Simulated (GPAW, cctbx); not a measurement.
# What bonds do to a routine refinement of Si

Si, cubic, space group Fd3̄m (No. 227), with a = 5.431 Å. X-ray intensities were simulated from a density by PBE in GPAW (a 700 eV cutoff and 8 × 8 × 8 k-points), with known thermal motion and noise (60,000 counts for the strongest reflection, and 0.5 % on top), and then refined in cctbx with spherical atoms, as is usual. The goodness of fit tells how far the misfit exceeds the noise, for three ranges of the data; d is the spacing of the reflecting planes.

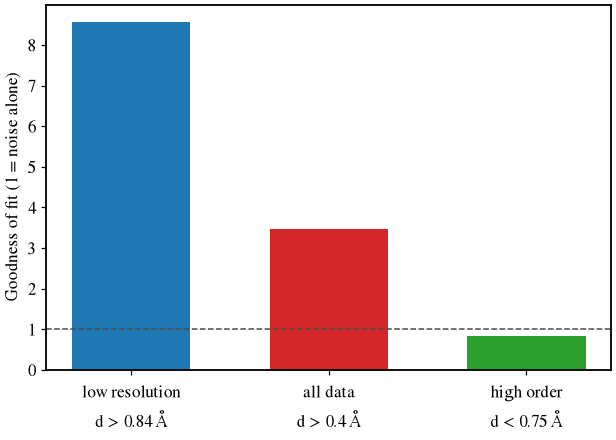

With the low-resolution data alone the goodness of fit is 8.6, with the high-order data 0.8. The shared and shifted outer electrons show at low angles; at high angles the cores do nearly all of the scattering, and they stay spherical. In all three fits the displacement parameters stay within 5 % or three standard uncertainties of the true ones.

```
          data  unique reflections  goodness of fit  R1 (%)
low resolution                  13             8.57    0.88
      all data                  85             3.46    0.47
    high order                  67             0.84    0.16
```

What the underlying runs cost (Si), on shared hosts:

| program | run | level | atoms | k-mesh | cutoff | hardware | runs | wall time |
| --- | --- | --- | --- | --- | --- | --- | --- | --- |
| GPAW | SCF and density | PBE | 2 | 8×8×8 | 700 eV | 4 MPI ranks of Arm Neoverse V1 | 1 | 5.5 s |
| cctbx | simulated reflections | – | – | – | – | 1 thread of Arm Neoverse V1 | 1 | 0.27 s |
| cctbx | refinement | – | – | – | – | 1 thread of Arm Neoverse V1 | 3 | 0.33 to 0.37 s each |

Each time is that of one step. Some steps read the files of earlier runs, which need not all be listed here.
